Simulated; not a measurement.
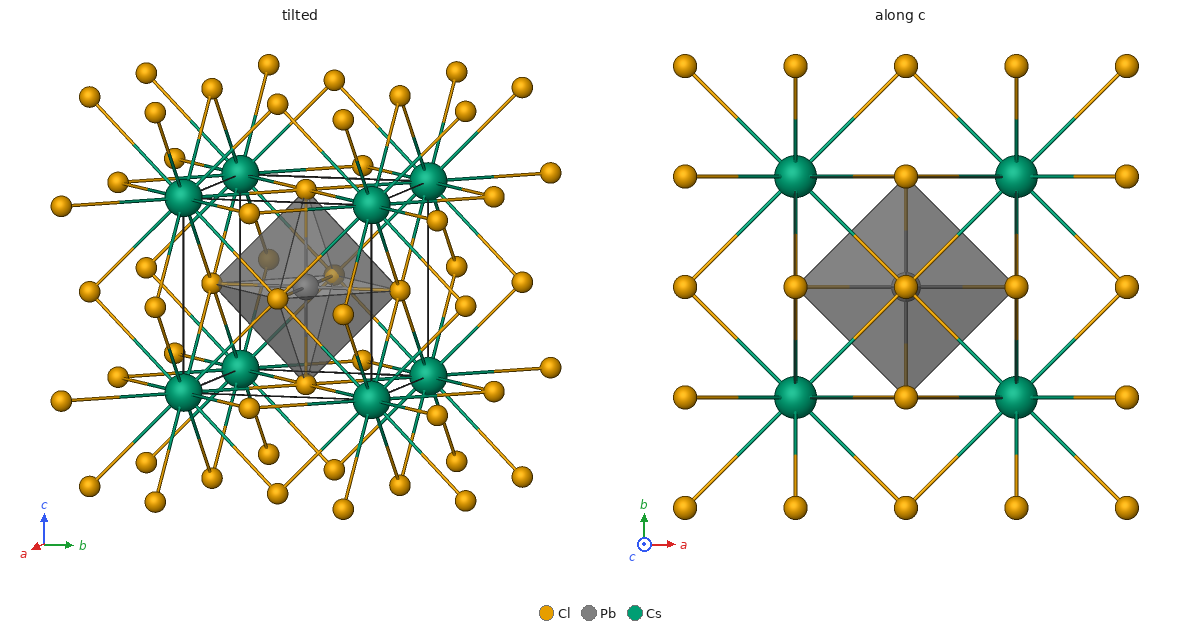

The crystal in a polyhedral representation, seen slightly off an axis and along the c axis. Atoms at the boundary of the conventional unit cell (the box) are drawn once for each face, edge or corner they touch. Some atoms of the next cells are drawn as well. Cell: a = 5.72 Å, b = 5.72 Å, c = 5.72 Å, α = 90.00°, β = 90.00°, γ = 90.00°.

The structure was taken from a generated cell, made by putting these elements into a known structure type (the compound may or may not exist in this form). The atoms were relaxed in a fixed cell with DFT, PAW plane waves, r2SCAN.

What structure is drawn here?

This is CsPbCl₃. The lattice is primitive cubic and the space group Pm-3m (No. 221). This arrangement goes by the name cubic perovskite. Atoms per cell: 5 (1 Cs, 1 Pb, 3 Cl). The polyhedra are PbCl6 octahedra; they share corners. Cl bonds to four Cs and two Pb in a distorted octahedral arrangement (about 4.0 Å to Cs, 2.9 Å to Pb). The Pb atoms are each bonded to six Cl in an octahedral arrangement at about 2.9 Å. Each Cs has twelve Cl in a cuboctahedral arrangement at about 4.0 Å.

Electronic-structure method: DFT, PAW plane waves, r2SCAN. Parameters: a kinetic-energy cutoff of 500 eV, k-grid 6×6×6, Fermi-Dirac smearing of 0.014 eV, no spin polarisation.

Metal or not?

A semiconductor at this level, with a gap of 2.55 eV on the k-mesh.

What charge does Bader's analysis assign to each element?

Cs +0.91 e; Pb +1.33 e; Cl -0.75 e.

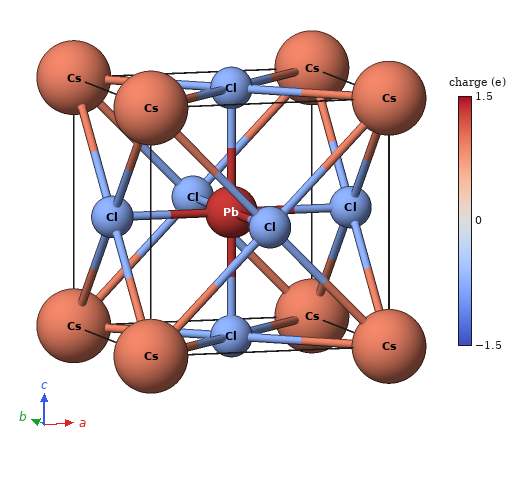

The atoms coloured by those charges. The run's cell of 5 atoms is drawn.

Do the forces and the stress vanish for this geometry?

No. All forces vanish to within 0.01 eV/Å. The pressure is -0.5 GPa, so the cell would contract.

The run behind this (5 atoms in its input) took 50 s (wall time) on 2 threads of Arm Neoverse N1, with a peak memory of 0.93 GiB. The command was `dft run input.yaml --threads 2 --pin off --max-ram 2560MiB --backend cpu --events-out ev --progress --plain --runs-dir out`. The host was shared, and the program was a development build.
